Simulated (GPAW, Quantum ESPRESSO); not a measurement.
# CdF2 (Fm-3m): the F K absorption edge, part 2 of 5

Aim: the F K edge of CdF2 (Fm-3m) by two routes, a Lanczos recursion (XSpectra) and a sum over empty bands (GPAW), to see which features are robust.

Quantum ESPRESSO 7.5 and GPAW 26.7.0; core-hole supercells, plane-wave PAW PBE.

So far. Step 2 (Ground state of the crystal (Quantum ESPRESSO)): The mesh shows a gap of 3.10 eV, so the hole is first treated in a charged cell, without the excited electron. Step 3 (Spectrum without a core hole, F atom 2 (Quantum …): Main maxima below 24 eV (height): 4.5 eV (1.88), 7.1 eV (1.60), 11.1 eV (2.25), 15.7 eV (0.77) and 20.0 eV (1.92). A K edge sees empty p states on the absorber.

### Step 6. The atom with a core hole (Quantum ESPRESSO)

Level of this step: all-electron atom with a core hole and its PAW potential, PBE, scalar-relativistic (Quantum ESPRESSO).

The frozen core must hold the hole, so the absorber gets a data set of its own.

F.pbe-n-kjpaw-1sch.ld1.in

```
&input
   title='F', zed=9., rel=1, iswitch=3, dft='PBE',
   config='1s1 2s2 2p6'
/
&inputp
   file_pseudopw='F.pbe-n-kjpaw-1sch.UPF', author='',
   lpaw=.true.,
   pseudotype=3,
   lloc=-1,
   rcloc=0.9,
   which_augfun='PSQ',
   rmatch_augfun_nc=.true.,
   nlcc=.true.,
   new_core_ps=.true.,
   rcore=0.7,
   tm=.true.,
   zval=8,
   lgipaw_reconstruction=.true., use_paw_as_gipaw=.true.
/
4
2S  1  0  2.00  0.00  1.00  1.30  0.0
2S  1  0  0.00  0.40  1.00  1.30  0.0
2P  2  1  6.00  0.00  0.90  1.40  0.0
2P  2  1  0.00  0.15  0.90  1.40  0.0
```

On the command line:

```console
ld1.x < F.pbe-n-kjpaw-1sch.ld1.in > F.pbe-n-kjpaw-1sch.ld1.out
```

The log of the run:

```text
     [... banner and references ...]
PAW data will be used for GIPAW calculation
     --------------------------- All-electron run ----------------------------

     F
     scalar relativistic calculation

     atomic number is  9.00
     dft =PBE   lsd =0 sic =0 latt =0  beta=0.20 tr2=1.0E-14
     Exchange-correlation= PBE
                           (   1   4   3   4   0   0   0)
     mesh =1105 r(mesh) =  99.76081 a.u. xmin = -7.00 dx = 0.01250
     1 Ry =  13.60569312 eV, c = 137.03599908

     n l     nl                  e(Ry)          e(Ha)          e(eV)
     1 0     1S 1( 1.00)       -53.7176       -26.8588      -730.8650
     2 0     2S 1( 2.00)        -2.3873        -1.1937       -32.4815
     2 1     2P 1( 6.00)        -1.0158        -0.5079       -13.8204

     final scf error:  9.3E-16 reached in  26 iterations

     Etot =    -149.136729 Ry,     -74.568364 Ha,   -2029.108564 eV

     Ekin =     148.815989 Ry,      74.407994 Ha,    2024.744676 eV
     Encl =    -370.415504 Ry,    -185.207752 Ha,   -5039.759674 eV
     Eh   =      89.485097 Ry,      44.742548 Ha,    1217.506763 eV
     Exc  =     -17.022310 Ry,      -8.511155 Ha,    -231.600329 eV

     normalization and overlap integrals

     s(1S/1S) =  1.000000  <r> =   0.1706  <r2> =    0.0392  r(max) =   0.1111
     s(1S/2S) = -0.000309
     s(2S/2S) =  1.000000  <r> =   0.9474  <r2> =    1.0970  r(max) =   0.7155
     s(2P/2P) =  1.000000  <r> =   0.9769  <r2> =    1.2797  r(max) =   0.6236

     ------------------------ End of All-electron run ------------------------

     --------------------- Generating PAW atomic setup --------------------

      Generating local potential from pseudized AE potential:
      Matching radius rcloc =   0.9000

[...]
(   1   4   3   4   0   0   0)
     mesh =1105 r(mesh) =  99.76081 a.u. xmin = -7.00 dx = 0.01250
     1 Ry =  13.60569312 eV, c = 137.03599908

     n l     nl                  e(Ry)          e(Ha)          e(eV)
[...]
final scf error:  9.3E-16 reached in  26 iterations

     Etot =    -149.136729 Ry,     -74.568364 Ha,   -2029.108564 eV

     Ekin =     148.815989 Ry,      74.407994 Ha,    2024.744676 eV
     Encl =    -370.415504 Ry,    -185.207752 Ha,   -5039.759674 eV
     Eh   =      89.485097 Ry,      44.742548 Ha,    1217.506763 eV
     Exc  =     -17.022310 Ry,      -8.511155 Ha,    -231.600329 eV

     normalization and overlap integrals

     s(1S/1S) =  1.000000  <r> =   0.1706  <r2> =    0.0392  r(max) =   0.1111
     s(1S/2S) = -0.000309
     s(2S/2S) =  1.000000  <r> =   0.9474  <r2> =    1.0970  r(max) =   0.7155
     s(2P/2P) =  1.000000  <r> =   0.9769  <r2> =    1.2797  r(max) =   0.6236

     ------------------------ End of All-electron run ------------------------

     ---------------------- Testing the pseudopotential ----------------------

     F
     scalar relativistic calculation

     atomic number is  9.00   valence charge is  8.00
     dft = SLA  PW   PBX  PBC   lsd =0 sic =0 latt =0  beta=0.20 tr2=1.0E-14
     mesh =1105 r(mesh) =  99.76081 xmin = -7.00 dx = 0.01250

     n l     nl             e AE (Ry)        e PS (Ry)    De AE-PS (Ry)
     1 0     2S   1( 2.00)       -2.38734       -2.38734        0.00000
     2 1     2P   1( 6.00)       -1.01578       -1.01578        0.00000

     eps = 4.1E-17  iter =  4

     Etot =    -149.136729 Ry,     -74.568364 Ha,   -2029.108564 eV
     Etotps =   -73.600392 Ry,     -36.800196 Ha,   -1001.384345 eV

     Ekin =      70.206890 Ry,      35.103445 Ha,     955.213402 eV
     Encl =    -188.305643 Ry,     -94.152822 Ha,   -2562.028797 eV
     Ehrt =      61.520669 Ry,      30.760335 Ha,     837.031343 eV
     Ecxc =     -17.022308 Ry,      -8.511154 Ha,    -231.600293 eV
     (Ecc =      -0.030274 Ry,      -0.015137 Ha,      -0.411898 eV)

     ---------------------- End of pseudopotential test ----------------------
```

The job ended after 0.72 s (1 MPI rank of Arm Neoverse N1, shared host; peak memory 0.12 GiB).

Removing the core electron and adding it to the valence shell costs the free atom 685.1 eV.

### Step 7. Supercell with FCH, F atom 2 (Quantum ESPRESSO)

The holes are 6.6 Å apart. The excited electron is left out and a uniform background balances the charge.

scf.in

```
&control
   calculation='scf', prefix='x', pseudo_dir='../pp', outdir='tmp', tprnfor=.true.
/
&system
   ibrav=0, nat=18, ntyp=3, nbnd=82
   ecutwfc=57, ecutrho=560
   occupations='fixed'
   tot_charge=1
/
&electrons
   conv_thr=1.8e-07, electron_maxstep=120
   mixing_beta=0.5
/
ATOMIC_SPECIES
Cd 1.0 Cd.pbe-n-kjpaw.UPF
F0 1.0 F.pbe-n-kjpaw-1sch.UPF
F 1.0 F.pbe-n-kjpaw.UPF
CELL_PARAMETERS angstrom
  -2.69400000 -2.69400000 -5.38800000
  -2.69400000 -2.69400000 5.38800000
  -2.69400000 5.38800000 2.69400000
ATOMIC_POSITIONS crystal
Cd   0.00000000 0.00000000 0.00000000
Cd   0.66666667 0.00000000 0.33333333
Cd   0.50000000 0.50000000 0.00000000
Cd   0.33333333 0.00000000 0.66666667
Cd   0.16666667 0.50000000 0.33333333
Cd   0.83333333 0.50000000 0.66666667
F0   0.87500000 0.62500000 0.00000000
F    0.54166667 0.62500000 0.33333333
F    0.37500000 0.12500000 0.00000000
F    0.20833333 0.62500000 0.66666667
F    0.04166667 0.12500000 0.33333333
F    0.70833333 0.12500000 0.66666667
F    0.62500000 0.87500000 0.00000000
F    0.29166667 0.87500000 0.33333333
F    0.12500000 0.37500000 0.00000000
F    0.95833333 0.87500000 0.66666667
F    0.79166667 0.37500000 0.33333333
F    0.45833333 0.37500000 0.66666667
K_POINTS automatic
4 3 4 0 0 0
```

On the command line:

```console
OMP_NUM_THREADS=1 mpirun --oversubscribe --bind-to none -np 4 pw.x -nk 4 -in scf.in > scf.out
```

The log of the run:

```text
     [... banner and references ...]
[banner, memory and clock lines left out]
using ibrav=0 with symmetry is DISCOURAGED, use correct ibrav instead

     G-vector sticks info

     bravais-lattice index     =            0
     lattice parameter (alat)  =      12.4702  a.u.
     unit-cell volume          =    1583.3270 (a.u.)^3
     number of atoms/cell      =           18
     number of atomic types    =            3
     number of electrons       =       156.00
     number of Kohn-Sham states=           82
     kinetic-energy cutoff     =      57.0000  Ry
     charge density cutoff     =     560.0000  Ry
     scf convergence threshold =      1.8E-07
     mixing beta               =       0.5000
     number of iterations used =            8  plain     mixing
     Exchange-correlation= SLA  PW   PBX  PBC
                           (   1   4   3   4   0   0   0)

     celldm(1)=  12.470162  celldm(2)=   0.000000  celldm(3)=   0.000000
     celldm(4)=   0.000000  celldm(5)=   0.000000  celldm(6)=   0.000000

     crystal axes: (cart. coord. in units of alat)
               a(1) = (  -0.408248  -0.408248  -0.816497 )
               a(2) = (  -0.408248  -0.408248   0.816497 )
               a(3) = (  -0.408248   0.816497   0.408248 )

     reciprocal axes: (cart. coord. in units 2 pi/alat)
               b(1) = ( -1.020621 -0.204124 -0.612372 )
               b(2) = ( -0.612372 -0.612372  0.612372 )
               b(3) = ( -0.816497  0.816497  0.000000 )

     PseudoPot. #1 for Cd:     Pseudo is Projector augmented-wave + core cor, Zval = 12.0

     ../pp/F.pbe-n-kjpaw-1sch.UPF
     Pseudo is Projector augmented-wave + core cor, Zval =  8.0
     Shape of augmentation charge: PSQ
[...]
total energy              =   -3018.82618967 Ry
     estimated scf accuracy    <       0.00000045 Ry

     iteration # 11     ecut=    57.00 Ry     beta= 0.50
     Davidson diagonalization with overlap
     ethr =  2.85E-10,  avg # of iterations =  4.5

     End of self-consistent calculation

          k =-0.0000 0.0000 0.0000 ( 11449 PWs)   bands (ev):

   -24.0736 -15.7878 -15.4172 -15.3855 -15.3830 -15.3502 -15.3447 -15.1521
   -15.1239 -15.0515 -15.0513 -14.7430  -5.6061  -5.6038  -5.5949  -0.6366
    -0.6353  -0.6158  -0.3873  -0.3802  -0.2946  -0.2289  -0.2053  -0.1538
[...]
3.9055   4.0605   4.1302   4.1434   4.4477   4.4581   4.5325   4.6017
     4.6110   4.6297   4.6597   4.7288   4.8085   4.8147   7.7743  11.6922
    12.0475  12.0811

     [... bands of 16 further k-points ...]

     highest occupied, lowest unoccupied level (ev):     4.9353    7.7743

!    total energy              =   -3018.82618972 Ry
     total all-electron energy =    -69484.199081 Ry
     estimated scf accuracy    <       0.00000007 Ry

     The total energy is the sum of the following terms:
     one-electron contribution =    -357.55826817 Ry
     hartree contribution      =     321.04120315 Ry
     xc contribution           =    -254.84610327 Ry
     ewald contribution        =    -885.48650716 Ry
     one-center paw contrib.   =   -1841.97651428 Ry

     convergence has been achieved in  11 iterations

     Forces acting on atoms (cartesian axes, Ry/au):

     atom    1 type  1   force =    -0.04550660   -0.04550660    0.04458327
     atom    2 type  1   force =    -0.00135738   -0.00046731    0.00135337
     atom    3 type  1   force =     0.04561279    0.04561279    0.04361859
[...]
atom   17 type  3   force =    -0.00155583   -0.02975321    0.00154961
     atom   18 type  3   force =    -0.02975321   -0.00155583    0.00154961

     Total force =     0.173384     Total SCF correction =     0.000166

     XML data file, charge density, pseudopotentials, collected wavefunctions
```

Elapsed: 4.6 min, on 4 MPI ranks; peak memory 0.59 GiB.

Energy with the hole: -945380.690 eV, cores included.

### Step 8. Spectrum with FCH, F atom 2 (Quantum ESPRESSO)

The Lanczos recursion gives the spectrum without computing empty bands; each polarisation needs a run of its own on the full k mesh. xe0 is set between filled and empty states, and states below it are cut. The file of filecore holds the core orbital, taken from the hole-free data set.

xspectra.in

```
&input_xspectra
   calculation='xanes_dipole', edge='K'
   prefix='x', outdir='tmp', xiabs=2, xe0=6.3548
   xonly_plot=.false., x_save_file='xanes.sav'
   xniter=3000, xcheck_conv=20, xerror=0.005
   xcoordcrys=.false., xepsilon(1)=1, xepsilon(2)=0, xepsilon(3)=0
/
&plot
   xnepoint=413, xemin=-10, xemax=45, terminator=.true., cut_occ_states=.true.
   xgamma=0.4
/
&pseudos
   filecore='../F.wfc'
/
&cut_occ
   cut_desmooth=0.1, cut_stepl=0.05, cut_stepu=0.05, cut_ierror=1e-5
/
4 4 4 0 0 0
```

xspectra_1.in, as its differences from xspectra.in of step 8:

```diff
@@ -5,3 +5,3 @@
    xniter=3000, xcheck_conv=20, xerror=0.005
-   xcoordcrys=.false., xepsilon(1)=1, xepsilon(2)=0, xepsilon(3)=0
+   xcoordcrys=.false., xepsilon(1)=0, xepsilon(2)=0, xepsilon(3)=1
 /
```

On the command line:

```console
OMP_NUM_THREADS=1 mpirun --oversubscribe --bind-to none -np 4 xspectra.x -nk 4 -in xspectra.in > xspectra.out
```

The log of the run:

```text
     [... banner and references ...]
Reading input_file

     calculation: xanes_dipole

     xepsilon  [cartesian coordinates]:   1.000000   0.000000   0.000000

     xonly_plot: FALSE
        => complete calculation: Lanczos + spectrum plot

     filecore (core-wavefunction file): ../F.wfc

     main plot parameters:
        cut_occ_states: TRUE
        gamma_mode:  constant
        -> using xgamma [eV]:  0.40
        xemin [eV]: -10.00
        xemax [eV]:  45.00
        xnepoint:  413
        xe0 [eV]:   6.354800 (energy zero read in input file)

     WARNING: variable ef_r is obsolete

                      Reading SCF save directory: x.save

     tmp/x.save/

     Exchange-correlation= PBE
                           (   1   4   3   4   0   0   0)

     G-vector sticks info

                           Getting the Fermi energy

     From SCF save directory:
        ehomo [eV]:    4.9353 (highest occupied level)
        elumo [eV]:    7.7743 (lowest occupied level)
        ef    [eV]:    4.9353

     -> ef (in eV) will be written in x_save_file

                           Energy zero of the spectrum

     -> ef will NOT be used as energy zero of the spectrum
       (because xe0 read in input file)

     G-vector sticks info

     bravais-lattice index     =            0
     lattice parameter (alat)  =      12.4702  a.u.
     unit-cell volume          =    1583.3270 (a.u.)^3
     number of atoms/cell      =           18
     number of atomic types    =            3
     number of electrons       =       156.00
     number of Kohn-Sham states=           82
     kinetic-energy cutoff     =      57.0000  Ry
     charge density cutoff     =     560.0000  Ry
     Exchange-correlation= PBE
                           (   1   4   3   4   0   0   0)

     celldm(1)=  12.470162  celldm(2)=   0.000000  celldm(3)=   0.000000
     celldm(4)=   0.000000  celldm(5)=   0.000000  celldm(6)=   0.000000

     crystal axes: (cart. coord. in units of alat)
               a(1) = (  -0.408248  -0.408248  -0.816497 )
               a(2) = (  -0.408248  -0.408248   0.816497 )
               a(3) = (  -0.408248   0.816497   0.408248 )

     reciprocal axes: (cart. coord. in units 2 pi/alat)
               b(1) = ( -1.020621 -0.204124 -0.612372 )
               b(2) = ( -0.612372 -0.612372  0.612372 )
               b(3) = ( -0.816497  0.816497  0.000000 )

     PseudoPot. #1 for Cd:     Pseudo is Projector augmented-wave + core cor, Zval = 12.0

     ../pp/F.pbe-n-kjpaw-1sch.UPF
     Pseudo is Projector augmented-wave + core cor, Zval =  8.0
     Shape of augmentation charge: PSQ
     Using radial grid of 1105 points,  4 beta functions with:
                l(1) =   0
                l(2) =   0
                l(3) =   1
                l(4) =   1
     Q(r) pseudized with 0 coefficients

     ../pp/F.pbe-n-kjpaw.UPF
     Pseudo is Projector augmented-wave + core cor, Zval =  7.0
     Shape of augmentation charge: PSQ
     Using radial grid of 1105 points,  4 beta functions with:
                l(1) =   0
                l(2) =   0
                l(3) =   1
                l(4) =   1
     Q(r) pseudized with 0 coefficients

     atomic species   valence    mass     pseudopotential
     Cd               12.00     1.00000     Cd( 1.00)
     F0                8.00     1.00000     F ( 1.00)
     F                 7.00     1.00000     F ( 1.00)

      2 Sym. Ops. (no inversion) found

   Cartesian axes

     site n.     atom                  positions (alat units)
         1        Cd     tau(   1) = (  -0.0000000   0.0000000   0.0000000  )
         2        Cd     tau(   2) = (  -0.4082483  -0.0000000  -0.4082483  )
         3        Cd     tau(   3) = (  -0.4082483  -0.4082483   0.0000000  )
         4        Cd     tau(   4) = (  -0.4082483   0.4082483   0.0000000  )
         5        Cd     tau(   5) = (  -0.4082483  -0.0000000   0.4082483  )
         6        Cd     tau(   6) = (  -0.8164966   0.0000000   0.0000000  )
         7        F0     tau(   7) = (  -0.6123724  -0.6123724  -0.2041241  )
[...]
k(    3) = (  -0.4082483   0.4082483   0.0000000), wk =   0.0312500
        k(    4) = (  -0.6123724   0.6123724   0.0000000), wk =   0.0312500
        k(    5) = (  -0.1530931  -0.1530931   0.1530931), wk =   0.0312500
[...]
k(   62) = (  -1.4288690  -0.4082483   0.0000000), wk =   0.0312500
        k(   63) = (  -1.6329932  -0.2041241   0.0000000), wk =   0.0312500
        k(   64) = (  -1.8371173   0.0000000   0.0000000), wk =   0.0312500

     Dense  grid:   354011 G-vectors     FFT dimensions: (  96,  96,  96)

     Smooth grid:    91949 G-vectors     FFT dimensions: (  60,  60,  60)

     The potential is recalculated from file :
     tmp/x.save/charge-density

     Starting wfcs are  102 atomic wfcs
     Checking if some PAW data can be deallocated...

               Reading core wavefunction file for the absorbing atom

     ../F.wfc successfully read

                              Attributing the PAW radii
                     for the absorbing atom [units: Bohr radius]

        PAW proj 1: r_paw(l= 0)= 1.95  (1.5*r_cut)
        PAW proj 2: r_paw(l= 0)= 1.95  (1.5*r_cut)
        PAW proj 3: r_paw(l= 1)= 2.10  (1.5*r_cut)
        PAW proj 4: r_paw(l= 1)= 2.10  (1.5*r_cut)

        NB: The calculation will not necessary use all these r_paw values.
            - For a edge in the electric-dipole approximation,
              only the r_paw(l=1) values are used.
            - For a K edge in the electric-quadrupole approximation,
              only the r_paw(l=2) values are used.

            - For a L2 or L3 edge in the electric-quadrupole approximation,

              all projectors (s, p and d) are used.

                          Starting XANES calculation
                     in the electric dipole approximation

     Method of calculation based on the Lanczos recursion algorithm
        - STEP 1: Construction of a kpoint-dependent Lanczos basis,
          in which the Hamiltonian is tridiagonal (each 'iter'
          corresponds to the calculation of one more Lanczos vector)
        - STEP 2: Calculation of the cross-section as a continued fraction
          averaged over the k-points.

     ... Begin STEP 1 ...

        Radial transition matrix element(s) used in the calculation of the
        initial vector of the Lanczos basis (|tilde{phi}_abs> normalized)
        | For PAW proj. (l=1) #1: radial matrix element =   0.145259052
        | For PAW proj. (l=1) #2: radial matrix element =   0.191705787

NB: the    16 k-point are not all listed below because npool=  4
        |-------------------------------------------------------------
        ! k-point #     1:  (-0.0000,  0.0000,  0.0000),  0.0312,   1
        |-------------------------------------------------------------
 okvan= T
        |   Norm of the initial Lanczos vector: 0.81867150E-01
        |   Estimated error at iter     20:   1.00273173
        |   Estimated error at iter     40:   0.23789575
        |   Estimated error at iter     60:   0.15150210
        |   Estimated error at iter     80:   0.06613455
        |   Estimated error at iter    100:   0.05815691
[...]
!   => CONVERGED at iter    380 with error=  0.00340102
        |-------------------------------------------------------------
        ! k-point #     2:  (-0.2041,  0.2041,  0.0000),  0.0312,   1
        |-------------------------------------------------------------
 okvan= T
        |   Norm of the initial Lanczos vector: 0.81887748E-01
[...]
!   => CONVERGED at iter    420 with error=  0.00347118
        |-------------------------------------------------------------
     [... 13 further k-points ...]
        ! k-point #    16:  (-1.0717,  0.1531,  0.4593),  0.0312,   1
        |-------------------------------------------------------------
 okvan= T
        |   Norm of the initial Lanczos vector: 0.81882525E-01
[...]
|   Estimated error at iter    400:   0.01548788
        |   Estimated error at iter    420:   0.00706623
        |   Estimated error at iter    440:   0.00554481
        !   => CONVERGED at iter    460 with error=  0.00385923

     Results of STEP 1 successfully written in x_save_file
     x_save_file name:
     ->  xanes.sav
     x_save_file version:  2

     ... End STEP 1 ...

     ... Begin STEP 2 ...

     The spectrum is calculated using the following parameters:
        xe0 [eV]:    6.3548
        the occupied states are elimintate from the spectrum
        xemin [eV]: -10.00
        xemax [eV]:  45.00
        xnepoint:  413
        constant broadening parameter [eV]:    0.400
        Core level energy [eV]:  -696.7
         (from electron binding energy of neutral atoms in X-ray data booklet)

     Cross-section successfully written in xanes.dat

     ... End STEP 2 ...

                                END JOB XSpectra
```

It took 6.4 min on 4 MPI ranks; peak memory 0.43 GiB.

The F K spectrum, F atom 2, full core hole (charged cell) (energy from the lowest empty level; intensity scaled to a mean of 1 over the first 20 eV; the points at xe0, where the cut of filled states can leave a spike, are interpolated):

| E (eV) | intensity |
| --- | --- |
| -2.0 | 0.03 |
| -0.5 | 0.06 |
| 1.0 | 0.15 |
| 2.5 | 0.61 |
| 4.0 | 1.86 |
| 5.5 | 0.51 |
| 7.0 | 1.56 |
| 8.5 | 1.01 |
| 10.0 | 2.05 |
| 11.5 | 0.88 |
| 13.0 | 0.44 |
| 14.5 | 0.47 |
| 16.0 | 0.97 |
| 17.5 | 1.10 |
| 19.0 | 1.95 |
| 20.5 | 1.12 |
| 22.0 | 0.58 |
| 23.5 | 0.42 |
| 25.0 | 0.37 |
| 26.5 | 0.54 |
| 28.0 | 0.81 |
| 29.5 | 0.91 |
| 31.0 | 0.71 |

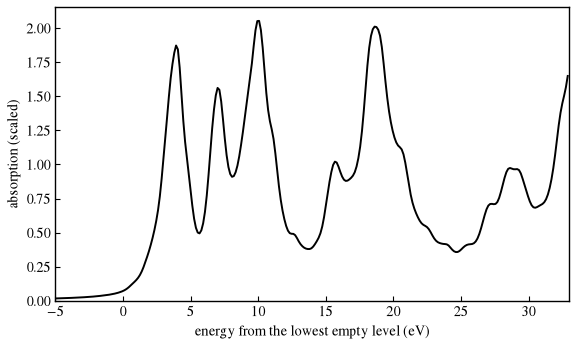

The F K edge, F atom 2, full core hole (charged cell): main maxima at 3.9, 10.1 and 18.6 eV.

Main maxima below 24 eV (height): 3.9 eV (1.87), 7.0 eV (1.56), 10.1 eV (2.05), 15.7 eV (1.02) and 18.6 eV (2.01). 

The hole costs E(hole) − E(ground) = 684.40 eV, and the lowest empty level of the hole cell lies at 7.77 eV, which puts the zero at 692.18 eV. One term is added: -9.97 eV, since the hole is spin-paired here and a spin-polarised one costs that much less in the free atom (computed apart). The photon energy is then 682.21 eV. The functional and the charged cell's background leave an error of a few eV in such absolute values.

(Part 2 of 5 ends here.)

[Banner, clock and machine lines of the logs are left out without a mark of their own.]

[Logs are printed without paths, hosts, clocks, repeated set-up lines and the standing remarks that a program may print on its own settings, such as how far it seeks lower states.]

[Hosts, paths, dates, database ids (printed as entryN), source tags and the programs' standing remarks are cut or masked in the printed files.]

[Lists of maxima count a maximum above −3 eV only where it reaches 4 % of the highest in the window and stands out from its surroundings by 2 % of it (1.5 % where it reaches 55 %); shoulders and weaker maxima are passed over, and of the rest the first, up to two pre-edge ones and the few strongest are named.]
